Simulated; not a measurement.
# AlN in GaN: predicting the transmission of holes through a thicker layer

How it was computed: unnamed code, plane waves with PAW datasets, PBE. A layer of AlN (zinc blende 001) is set into GaN (zinc blende 001), which serves as both leads, on a net of side 3.217 Å (strains of 0.0 % for the lead and +3.4 % for the layer, against typed lattice constants near PBE's), with spacings from relaxations of each crystal; the joins are as laid, not relaxed. T is the transmission of one spin for holes 0.15 eV into the lead's valence band (from the first grid energy with a channel), at the zone centre across the current, summed over the channels open there; d is the cell's length less the lead's stretch. The valence offset, layer less lead, is −0.72 eV between the band edges, whatever their valley.

The runs shown:

| stack (planes) | d (Å) | T |
| --- | --- | --- |
| GaN 16 / AlN 2 | 2.17 | 1.39 |
| GaN 16 / AlN 6 | 6.40 | 0.261 |
| GaN 16 / AlN 8 | 8.52 | 0.128 |

Task: A further stack, GaN 16 / AlN 10, has d = 10.64 Å. Fit T ∝ exp(−βd) to the rows shown and predict its T.

**Worked fit.** Take y = ln T: 0.33, −1.34 and −2.05. The means are d = 5.70 Å and y = −1.02; Σ(Δd Δy) = −7.91 and Σ(Δd)² = 20.90, so the slope is −0.378 Å⁻¹ (β = 0.378 Å⁻¹). At d = 10.64 Å, y = −1.02 − 0.378 × 4.94 = −2.89, or T = 0.0554.

**The withheld run.** The run gave T = 0.0598. The prediction is 0.926 times that, a miss under 10 %.

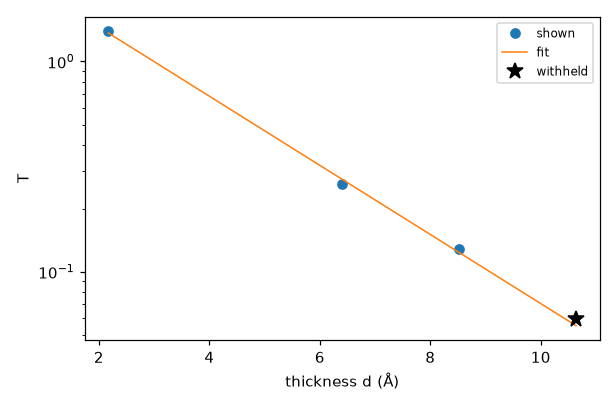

Fit and withheld run.

**Limits.** The energy is tied to a grid of 0.06 eV, and to each cell's own Fermi level, so its depth in the band drifts by up to a step between stacks, which bends ln T. Semilocal functionals make gaps too small, often by an eV or more, which enters masses, offsets and β. No spin-orbit coupling. Series are chosen for lead steps under 40 meV (30 for wells), a barrier that blocks and a steady trend in the rows shown; the data set holds 236 series of this kind, and not all pass.

Measured cost of this study's runs, whether or not they are used above (PBE), all on 4 threads of Arm Neoverse V1, shared host:

| run | formula | atoms | k-mesh | cutoff | wall time |
| --- | --- | --- | --- | --- | --- |
| cell relaxation | GaN | 4 | 8×8×6 | 420 eV | 5.2 s |
| SCF and bands | GaN | 4 | 8×8×6 | 420 eV | 3.7 s |
| cell relaxation | AlN | 4 | 8×8×6 | 420 eV | 4.5 s |
| SCF and bands | AlN | 4 | 8×8×6 | 420 eV | 2.2 s |
| SCF and transmission | AlGa8N9 | 18 | 8×8×1 | 420 eV | 23 s |
| SCF and transmission | Al3Ga8N11 | 22 | 8×8×1 | 420 eV | 36 s |
| SCF and transmission | AlGa2N3 | 24 | 8×8×1 | 420 eV | 30 s |
| SCF, transmission and DOS | Al5Ga8N13 | 26 | 8×8×1 | 420 eV | 51 s |
| align-bands (post-processing) | Al5Ga8N13 | 26 | – | – | 0.09 s |
| relaxation of atoms | Al5Ga8N13 | 26 | 8×8×1 | 420 eV | 87 s |
| SCF and transmission | Al5Ga8N13 | 26 | 8×8×1 | 420 eV | 31 s |
